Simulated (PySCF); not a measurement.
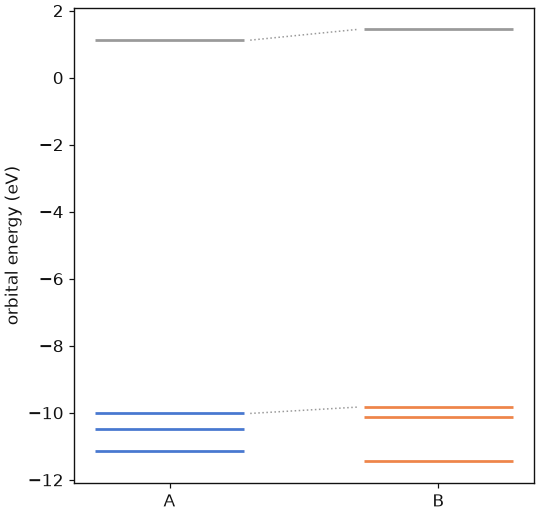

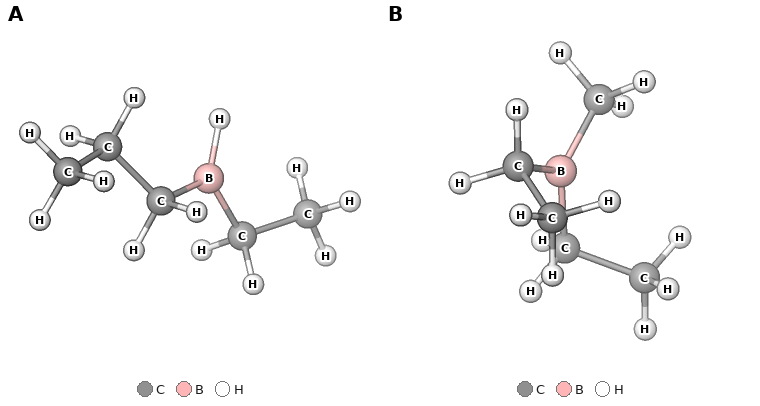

Related molecules: A is C₅H₁₃B, SMILES CCBCCC; B is C₅H₁₃B, SMILES CCB(C)CC. Frontier orbital energies, ωB97X-D/def2-SVPD in PySCF 2.14.0, at a GFN2-xTB geometry (no frequency check); drawn are at most three filled levels and, in grey, the LUMO with any level within 0.03 eV of it; dotted lines join the HOMOs and the LUMOs.

Question: What does the change do to the frontier levels?

Answer: From A to B the HOMO rises by 0.19 eV and the LUMO rises by 0.32 eV, so the separation goes from 11.14 to 11.27 eV.

Caveats, for all or some of the runs: empty levels above zero depend strongly on the basis; one conformer of a flexible molecule; the tight-binding geometry is rougher than a DFT one and adds to the error.

Of two timed runs behind this (TDDFT wB97X-D/def2-SVPD; inputs of 19 atoms), the shorter took 50 s of wall time and the longer 77 s, on one thread of Arm Neoverse N1 or Arm Neoverse V1. The hosts were shared with other jobs, which can slow a run.
